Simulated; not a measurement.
# Band gap in an electric field: 1T-PbI₂ bilayer, AB

Runs of 1T-PbI₂ bilayer, AB, by PBE; each point is a run of its own. Spin–orbit coupling is left out, which changes the bands of Pb strongly.

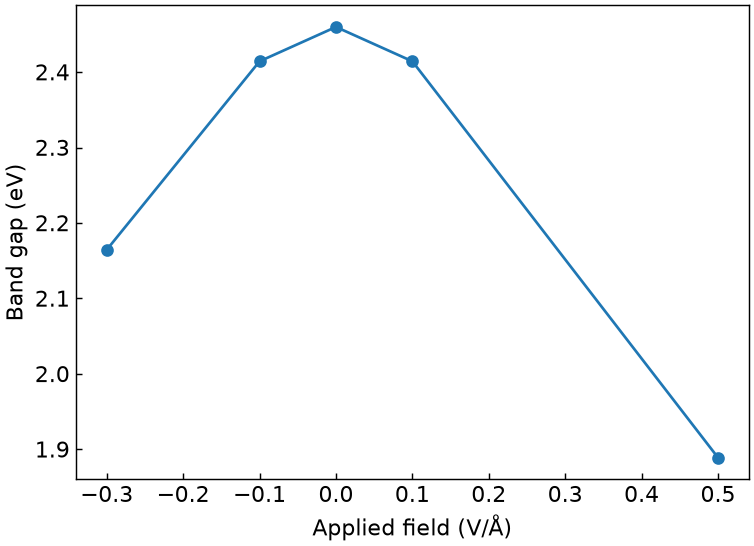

Without a field the gap is 2.46 eV; at 0.5 V/Å it is 1.89 eV.

Unless a measurement is named, the values are calculated.

Wall times in the study that this comes from, which may hold more runs than are used here (PBE-D3(BJ), PbI2, 6 atoms, k-mesh 12×12×1, cutoff 420 eV), all on 4 threads of Arm Neoverse V2, shared host:

| run | runs | wall time |
| --- | --- | --- |
| SCF, bands and DOS | 2 | 39 to 41 s each |
| SCF and bands | 3 | 35 to 36 s each |
